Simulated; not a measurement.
# Layer-resolved density of states of Y/Ru(0001)

The density of states of Y/Ru(0001), projected onto the atoms of each layer (PBE, 6 × 6 k-points in the plane). Symbols along the top name the layers, the dashed line is the Fermi level. The brightest or darkest 1 % of values share one colour.

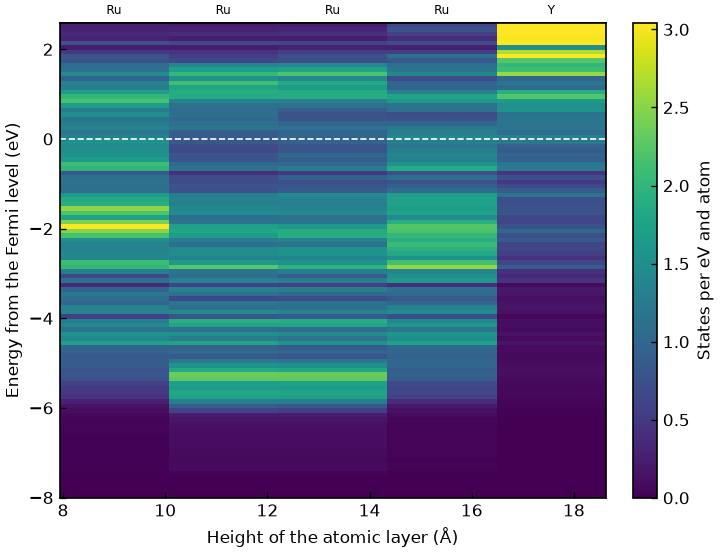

Within 1 eV of the Fermi level the Ru layer at 9.0 Å has the most states, 1.49 per eV and atom, and the Ru layers at 11.1 and 13.3 Å the fewest, 0.97. There is one Y atom to 25.3 Å² of surface. Y sits on the upper face alone, in fcc hollows; whether it would rather sit elsewhere isn't told here. The lower face is bare. Only some of the empty bands were computed, so the map stops below the last of them and may lack states near its top.

Run time: 3.8 min on 4 threads of Arm Neoverse V1, shared host (relaxation of atoms and DOS, PBE, YRu16, 17 atoms, k-mesh 6×6×1, cutoff 420 eV).
